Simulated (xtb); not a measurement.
# A workflow on CH2ClNSi (SMILES N#C[SiH2]Cl)

Aim: an optimisation with harmonic vibrations (singlet CH2ClNSi, GFN0-xTB), then an optimisation with harmonic vibrations (singlet BH2BrO, GFN0-xTB), then an optimisation with harmonic vibrations (singlet CH4BBrClNOSi, GFN0-xTB) of CH2ClNSi and its partners. 

Program for the calculation: xtb 6.7.1.

## 1. Starting point

The species is CH2ClNSi (6 atoms), meant as a singlet with charge 0. As SMILES, `N#C[SiH2]Cl`. Geometry: relaxed at PBE0-D4/def2-TZVP. The run starts from this shape.

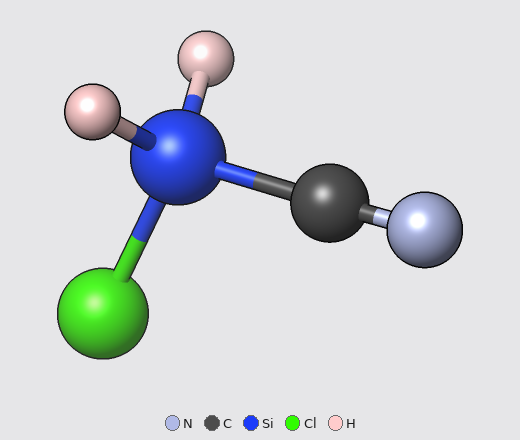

Viewed from a chosen angle; nitrogen light blue, carbon dark grey, silicon blue, chlorine green, hydrogen pink.

## 2. An optimisation with harmonic vibrations at GFN0-xTB (run 1)

.CHRG

```
0
```

.UHF

```
0
```

mol.coord

```
$coord
      1.357579247931     -4.122815486096      1.646707344999  n
      0.777622300284     -2.168460728008      0.885147716775  c
     -0.099021648930      0.985114228767     -0.315962208037  si
     -3.573094156442      0.733969626805     -1.943205373953  cl
      1.798830298031      1.724375088721     -2.218349497698  h
     -0.182736516251      2.726874797835      1.857978725732  h
$end
```

Launch:

```
$ xtb mol.coord --gfn 0 --ohess tight | tee out.txt
```

Output (excerpt; [...] marks lines left out):

```text
* xtb version 6.7.1
[...]
          :  # basis functions                  32          :
[...]
          :  # electrons                        22          :
[...]
 Zeroth order Hamiltonian       ...        0 min,  0.000 sec ( 11.675%)
[...]
   *** GEOMETRY OPTIMIZATION CONVERGED AFTER 9 ITERATIONS ***
[...]
         ::                     SUMMARY                     ::
         :::::::::::::::::::::::::::::::::::::::::::::::::::::
         :: total energy             -12.298562410694 Eh    ::
         :: gradient norm              0.000101269743 Eh/a0 ::
         :: HOMO-LUMO gap              4.484500034596 eV    ::
         ::.................................................::
         :: H0 energy                -12.333238656438 Eh    ::
         :: repulsion energy           0.137838007615 Eh    ::
         :: electrostat energy        -0.090745029077 Eh    ::
         :: -> Gsolv                   0.000000000000 Eh    ::
         ::    -> Gsasa                0.000000000000 Eh    ::
         ::    -> Gshift               0.000000000000 Eh    ::
         :: dispersion energy         -0.001447658654 Eh    ::
         :: short-range corr.         -0.010969074139 Eh    ::
         :: add. restraining           0.000000000000 Eh    ::
         :: total charge               0.000000000000 e     ::
         :::::::::::::::::::::::::::::::::::::::::::::::::::::
[...]
        11        2.0000           -0.4474678             -12.1762 (HOMO)
        12                         -0.2826655              -7.6917 (LUMO)
[...]
     #   Z          covCN         q      C6AA      α(0)
     1   7 n        0.911    -0.517    33.239     8.345
     2   6 c        1.787     0.245    25.966     8.227
     3  14 si       3.527     0.513   138.952    21.953
Molecule has the following symmetry elements: (sigma)
It seems to be the Cs point group
     4  17 cl       0.805    -0.207   103.554    15.555
     5   1 h        0.923    -0.017     3.379     2.875
     6   1 h        0.923    -0.017     3.378     2.874
[...]
 projected vibrational frequencies (cm⁻¹)
eigval :       -0.00    -0.00     0.00     0.00     0.00     0.00
eigval :       90.18   195.23   293.79   451.44   469.42   522.81
eigval :      579.47   657.38   808.13  2138.86  2141.70  2178.64
 reduced masses (amu)
   1: 25.73   2: 33.28   3: 15.73   4: 25.74   5: 23.14   6: 21.39   7: 23.39   8: 10.18
   9: 14.24  10:  7.87  11: 23.26  12: 27.84  13:  2.09  14:  2.59  15:  1.81  16:  2.10
  17: 12.88  18:  1.45
 IR intensities (km·mol⁻¹)
[...]
         ::                  THERMODYNAMIC                  ::
         :::::::::::::::::::::::::::::::::::::::::::::::::::::
         :: total free energy         -12.304062307044 Eh   ::
         ::.................................................::
         :: total energy              -12.298562410694 Eh   ::
         :: zero point energy           0.023982391944 Eh   ::
         :: G(RRHO) w/o ZPVE           -0.029482288294 Eh   ::
         :: G(RRHO) contrib.           -0.005499896350 Eh   ::
         :::::::::::::::::::::::::::::::::::::::::::::::::::::
[...]
          | TOTAL ENERGY              -12.298562410694 Eh   |
          | TOTAL ENTHALPY            -12.267955558821 Eh   |
          | TOTAL FREE ENERGY         -12.304062307044 Eh   |
          | GRADIENT NORM               0.000101269743 Eh/α |
[...]
```

Standard error:

```text
normal termination of xtb
```

Run time: 0.082 s. Hardware: 1 thread of Intel Xeon Platinum 8488C (Sapphire Rapids), shared host.

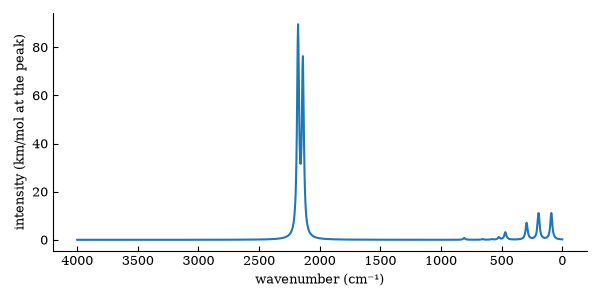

Harmonic infrared spectrum, unscaled, lines broadened by 10 cm⁻¹.

## 3. BH2BrO: an optimisation with harmonic vibrations at GFN0-xTB (run 2)

.CHRG is that of step 2.

.UHF is that of step 2.

struc.tmol

```
$coord
     -0.975249858397     -1.623369227360     -0.527592636734  o
      0.729207516971     -0.024188494395      0.312579598274  b
      0.170906830711      3.513700064345      0.313694536688  br
     -2.568629132159     -1.038498991788     -1.169853854711  h
      2.643783540135     -0.827662248064      1.071172356483  h
$end
```

Launch:

```
$ xtb struc.tmol --gfn0 --ohess tight > run.log
```

Output (excerpt; [...] marks lines left out):

```text
* xtb version 6.7.1
[...]
[WARNING] Please study the warnings concerning your input carefully
-1- prog_main_parseArguments: The use of '--gfn0' is discouraged, please use '--gfn 0' next time
########################################################################
[...]
          :  # basis functions                  22          :
[...]
          :  # electrons                        18          :
[...]
 Zeroth order Hamiltonian       ...        0 min,  0.000 sec ( 13.130%)
[...]
   *** GEOMETRY OPTIMIZATION CONVERGED AFTER 9 ITERATIONS ***
[...]
         ::                     SUMMARY                     ::
         :::::::::::::::::::::::::::::::::::::::::::::::::::::
         :: total energy              -9.416678716990 Eh    ::
         :: gradient norm              0.000110573260 Eh/a0 ::
         :: HOMO-LUMO gap              5.557292953610 eV    ::
         ::.................................................::
         :: H0 energy                 -9.435234397615 Eh    ::
         :: repulsion energy           0.064795111220 Eh    ::
         :: electrostat energy        -0.039944582717 Eh    ::
         :: -> Gsolv                   0.000000000000 Eh    ::
         ::    -> Gsasa                0.000000000000 Eh    ::
         ::    -> Gshift               0.000000000000 Eh    ::
         :: dispersion energy         -0.000729462798 Eh    ::
         :: short-range corr.         -0.005565385080 Eh    ::
         :: add. restraining           0.000000000000 Eh    ::
         :: total charge               0.000000000000 e     ::
         :::::::::::::::::::::::::::::::::::::::::::::::::::::
[...]
         9        2.0000           -0.4216551             -11.4738 (HOMO)
        10                         -0.2174283              -5.9165 (LUMO)
[...]
     #   Z          covCN         q      C6AA      α(0)
     1   8 o        1.602    -0.446    21.622     6.288
     2   5 b        2.566     0.120    34.223     9.693
     3  35 br       0.852    -0.191   185.734    21.988
     4   1 h        0.806     0.351     0.586     1.202
     5   1 h        0.932     0.166     1.289     1.775
[...]
          | TOTAL ENERGY               -9.416678716990 Eh   |
          | TOTAL ENTHALPY             -9.387281543295 Eh   |
          | TOTAL FREE ENERGY          -9.419070269429 Eh   |
          | GRADIENT NORM               0.000110573260 Eh/α |
[...]
```

Standard error:

```text
normal termination of xtb
```

It took 0.05 s on 1 thread of Intel Xeon Platinum 8488C (Sapphire Rapids), shared host.

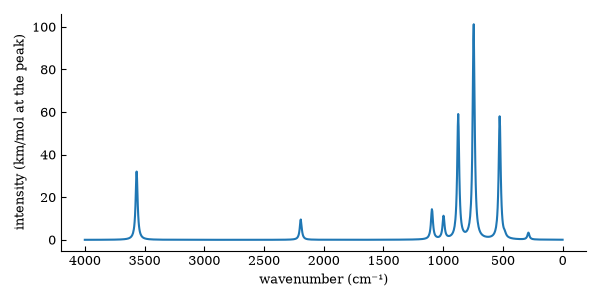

Harmonic infrared spectrum, unscaled, lines broadened by 10 cm⁻¹.

## 4. CH4BBrClNOSi: an optimisation with harmonic vibrations at GFN0-xTB (run 3)

.CHRG is that of step 3.

.UHF is that of step 3.

mol.coord

```
$coord
      1.344388959581     -4.102652108346      1.661314927942  n
      0.764432011934     -2.148297350258      0.899755299718  c
     -0.112211937280      1.005277606517     -0.301354625094  si
     -3.586284444792      0.754133004554     -1.928597791009  cl
      1.785640009681      1.744538466471     -2.203741914755  h
     -0.195926804601      2.747038175585      1.872586308675  h
     -5.010476538617      5.769711803707      9.535142285114  o
     -6.326576298112      5.580021095317      7.437451800473  b
     -4.802342103250      4.706721961344      4.316172263168  br
     -3.221208254776      5.466599733317      9.546008210331  h
     -8.500441642837      5.972857362105      7.518861201922  h
$end
```

Launch:

```
$ xtb mol.coord --ohess tight --gfn0 | tee mol.out
```

Output (excerpt; [...] marks lines left out):

```text
* xtb version 6.7.1
[...]
          :  # basis functions                  54          :
[...]
          :  # electrons                        40          :
[...]
 Zeroth order Hamiltonian       ...        0 min,  0.000 sec ( 11.621%)
[...]
   *** GEOMETRY OPTIMIZATION CONVERGED AFTER 122 ITERATIONS ***
[...]
         ::                     SUMMARY                     ::
         :::::::::::::::::::::::::::::::::::::::::::::::::::::
         :: total energy             -21.732704279840 Eh    ::
         :: gradient norm              0.000281430033 Eh/a0 ::
         :: HOMO-LUMO gap              3.807958253227 eV    ::
         ::.................................................::
         :: H0 energy                -21.763030967183 Eh    ::
         :: repulsion energy           0.203611330176 Eh    ::
         :: electrostat energy        -0.153432911718 Eh    ::
         :: -> Gsolv                   0.000000000000 Eh    ::
         ::    -> Gsasa                0.000000000000 Eh    ::
         ::    -> Gshift               0.000000000000 Eh    ::
         :: dispersion energy         -0.003566509200 Eh    ::
         :: short-range corr.         -0.016285221915 Eh    ::
         :: add. restraining           0.000000000000 Eh    ::
         :: total charge               0.000000000000 e     ::
         :::::::::::::::::::::::::::::::::::::::::::::::::::::
[...]
        20        2.0000           -0.4220500             -11.4846 (HOMO)
        21                         -0.2821101              -7.6766 (LUMO)
[...]
 projected vibrational frequencies (cm⁻¹)
eigval :       -0.00    -0.00     0.00     0.00     0.00     0.00
eigval :        6.27     9.47    26.40    47.15   102.11   127.09
eigval :      204.62   209.78   302.58   339.23   452.09   479.12
eigval :      495.26   535.93   577.56   639.07   656.27   809.29
eigval :      879.21   960.96  1003.07  1192.81  2129.05  2147.90
eigval :     2175.47  2186.67  3379.79
 reduced masses (amu)
   1: 40.88   2: 44.70   3: 35.32   4: 23.95   5: 52.11   6: 51.46   7: 36.50   8: 44.29
[...]
          | TOTAL ENERGY              -21.732704279840 Eh   |
          | TOTAL ENTHALPY            -21.670151182189 Eh   |
          | TOTAL FREE ENERGY         -21.722558327421 Eh   |
          | GRADIENT NORM               0.000281430033 Eh/α |
[...]
```

Standard error:

```text
normal termination of xtb
```

It also wrote vibspectrum:

```text
$vibrational spectrum
#  mode     symmetry     wave number   IR intensity    selection rules
#                         cm**(-1)      (km*mol⁻¹)        IR
     1                      -0.00         0.00000          -
     2                      -0.00         0.00000          -
     3                       0.00         0.00000          -
     4                       0.00         0.00000          -
     5                       0.00         0.00000          -
     6                       0.00         0.00000          -
     7        a              6.27         1.09397         YES
     8        a              9.47         1.94702         YES
     9        a             26.40        18.24228         YES
    10        a             47.15         2.77561         YES
    11        a            102.11        15.01723         YES
    12        a            127.09         0.73766         YES
    13        a            204.62        18.84861         YES
    14        a            209.78         1.29887         YES
    15        a            302.58        15.40315         YES
    16        a            339.23         2.61537         YES
    17        a            452.09         0.14471         YES
    18        a            479.12         3.32123         YES
    19        a            495.26         1.08983         YES
    20        a            535.93         1.47949         YES
    21        a            577.56         0.27167         YES
    22        a            639.07         8.83964         YES
    23        a            656.27         0.38940         YES
    24        a            809.29         1.44900         YES
    25        a            879.21       320.90395         YES
    26        a            960.96        63.63793         YES
    27        a           1003.07        22.27472         YES
    28        a           1192.81       149.84939         YES
    29        a           2129.05        42.00733         YES
    30        a           2147.90        62.91513         YES
    31        a           2175.47         1.96654         YES
    32        a           2186.67       175.50314         YES
    33        a           3379.79       105.79185         YES
$end
```

Run time: 0.64 s. Hardware: 1 thread of Intel Xeon Platinum 8488C (Sapphire Rapids), shared host.

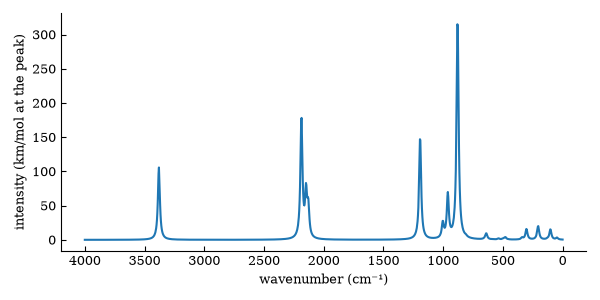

Harmonic infrared spectrum, unscaled, lines broadened by 10 cm⁻¹.

## 5. What came out

| quantity | value |
| --- | --- |
| run 1, GFN0-xTB: total energy at the end | -12.29856 Eh |
| run 1, GFN0-xTB: dipole moment | 5.02 D |
| run 1, GFN0-xTB: HOMO energy | -12.18 eV |
| run 1, GFN0-xTB: LUMO energy | -7.69 eV |
| run 1, GFN0-xTB: HOMO–LUMO gap | 4.48 eV |
| run 1, GFN0-xTB: dispersion energy | -3.80 kJ/mol |
| run 1, GFN0-xTB: mean polarisability (D4 model) | 59.8 bohr³ |
| run 1, GFN0-xTB: lowest harmonic wavenumber | 90 cm⁻¹ |
| run 1, GFN0-xTB: highest harmonic wavenumber | 2179 cm⁻¹ |
| run 1, GFN0-xTB: zero-point energy | 63.0 kJ/mol |
| BH2BrO: total energy at the end | -9.41668 Eh |
| BH2BrO: dipole moment | 3.29 D |
| BH2BrO: HOMO energy | -11.47 eV |
| BH2BrO: LUMO energy | -5.92 eV |
| BH2BrO: HOMO–LUMO gap | 5.56 eV |
| BH2BrO: dispersion energy | -1.92 kJ/mol |
| BH2BrO: mean polarisability (D4 model) | 40.9 bohr³ |
| BH2BrO: lowest harmonic wavenumber | 286 cm⁻¹ |
| BH2BrO: highest harmonic wavenumber | 3566 cm⁻¹ |
| BH2BrO: zero-point energy | 64.4 kJ/mol |
| CH4BBrClNOSi: total energy at the end | -21.73270 Eh |
| CH4BBrClNOSi: dipole moment | 6.75 D |
| CH4BBrClNOSi: HOMO energy | -11.48 eV |
| CH4BBrClNOSi: LUMO energy | -7.68 eV |
| CH4BBrClNOSi: HOMO–LUMO gap | 3.81 eV |
| CH4BBrClNOSi: dispersion energy | -9.36 kJ/mol |

What this shows: All 12 modes (run 1, GFN0-xTB) are real, so the shape is a minimum at this level. All 9 modes (BH2BrO) are real, so the shape is a minimum at this level. All 27 modes (CH4BBrClNOSi) are real, though the softest (6 cm⁻¹) is within numerical noise.
